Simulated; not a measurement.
# Bands of BAs along high-symmetry lines

Two layers of BAs; a = 3.352 Å in the plane. These bands were taken from a PBEsol calculation by the program (a plane-wave cutoff of 420 eV and 6 × 6 × 1 k-points). Dots are the computed points. Zero is the top of the valence band.

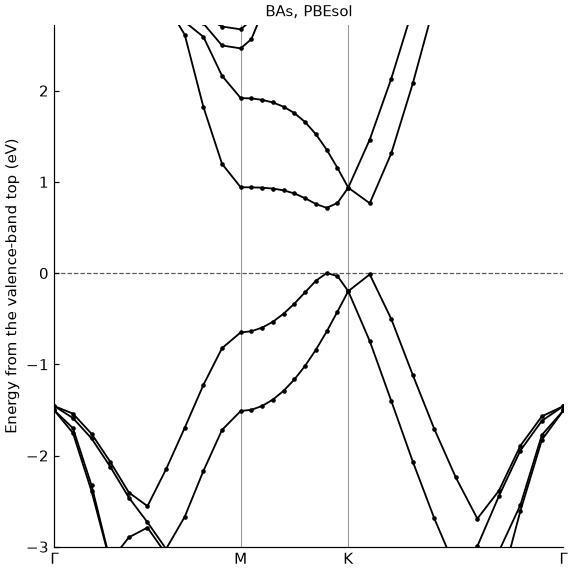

Both band edges lie between K and M (about 20 % of the way from K) on this path. The smallest gap on the path, 0.72 eV, is a vertical one to within 0.01 eV. Another maximum, between K and Γ (about 10 % of the way from K), lies only 14 meV lower. PBEsol as a rule gives too small a gap, so the measured one is probably larger. Spin–orbit coupling isn't included.

Cost of the run (SCF and bands, PBEsol, BAs, 4 atoms, k-mesh 6×6×1, cutoff 420 eV): 3 s of wall time on 4 threads of Arm Neoverse V1, shared host.
